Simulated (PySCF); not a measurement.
**C2H7NOSi2: density, localisation and related maps**

```yaml
atoms:
  - { symbol: C, position_ang: [-2.0724, -0.8049, -0.5376] }
  - { symbol: O, position_ang: [-0.6850, -0.6569, -0.4755] }
  - { symbol: Si, position_ang: [0.2498, 0.0541, 0.6444] }
  - { symbol: Si, position_ang: [2.3328, -0.0565, -0.3213] }
  - { symbol: C, position_ang: [-0.3306, 1.8251, 0.8987] }
  - { symbol: N, position_ang: [-0.6720, 2.9136, 1.0153] }
  - { symbol: H, position_ang: [-2.3144, -1.3053, -1.4754] }
  - { symbol: H, position_ang: [-2.5655, 0.1690, -0.5076] }
  - { symbol: H, position_ang: [-2.4353, -1.4074, 0.2978] }
  - { symbol: H, position_ang: [-0.0141, -0.5018, 1.9849] }
  - { symbol: H, position_ang: [3.2939, 0.5236, 0.6200] }
  - { symbol: H, position_ang: [2.4497, 0.6823, -1.5806] }
  - { symbol: H, position_ang: [2.7587, -1.4343, -0.5808] }
```

Geometry: GFN2-xTB.

Computed with PBE0/pcSseg-1, SCF density, gas phase, non-relativistic in PySCF.

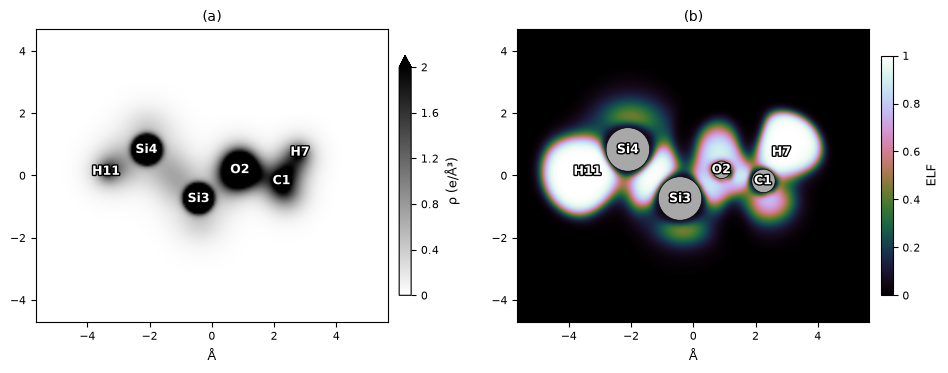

Figure 1. (a) electron density; (b) ELF on the plane of atoms O2, Si3 and Si4. Grey discs cover the atomic cores in the ELF map.

> What do the fields say about this system?

- Atoms in the plane: C, O, Si and H.
- C–O (1.40 Å): ρ at the midpoint is about 2.1 e/Å³, with its minimum of 1.7 e/Å³ about 0.5 Å from C; the ELF peaks at about 0.90 between the atoms, as expected for a polar covalent bond.
- Si–O (1.62 Å): ρ at the midpoint is about 1.2 e/Å³; the ELF peaks at about 0.85 between the atoms: a polar covalent bond.
- Si–Si (2.30 Å): the density is about 0.7 e/Å³ at the midpoint; the ELF peaks at about 1 between the atoms (a shared electron pair).
- C–H (1.09 Å): the density is about 2 e/Å³ at the midpoint; the ELF climbs to about 1 towards the hydrogen, as it does in any bond to H; a covalent bond by its length.
- Si–H (1.46 Å): the density is about 0.8 e/Å³ at the midpoint; the ELF climbs to about 1 towards the hydrogen.
- The ELF also peaks beside O2, away from the bonds: lone-pair regions.

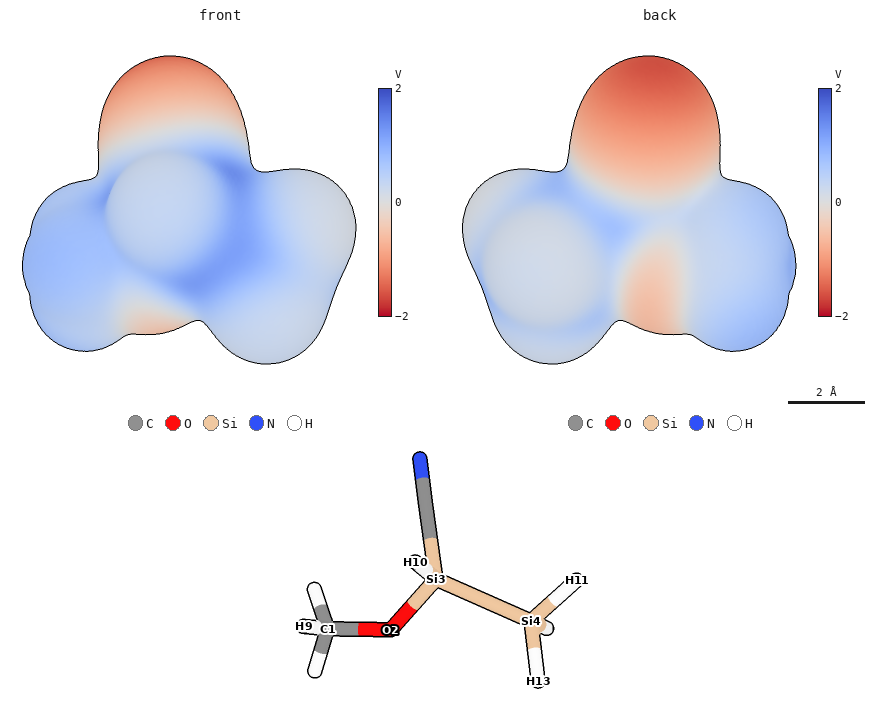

Figure 2. The molecular electrostatic potential painted on the density surface at 0.001 e/bohr³, seen from the front and from behind; the colour scale runs from red (negative) to blue (positive). The bare structure is drawn below in the same view.

> Describe the electrostatic potential map.

The most negative region (about −1.6 V) lies over N6, the most positive (about +1.2 V) over Si3. N6 is a likely acceptor of a hydrogen bond.

> How polar is the molecule by this calculation?

Its dipole moment is 3.39 D.

The PBE0/pcSseg-1 NMR shielding run behind this (13 atoms in its input) needed 67 s (wall time) on one thread of AMD EPYC, with a peak memory of 0.71 GiB. The host was shared with other jobs.
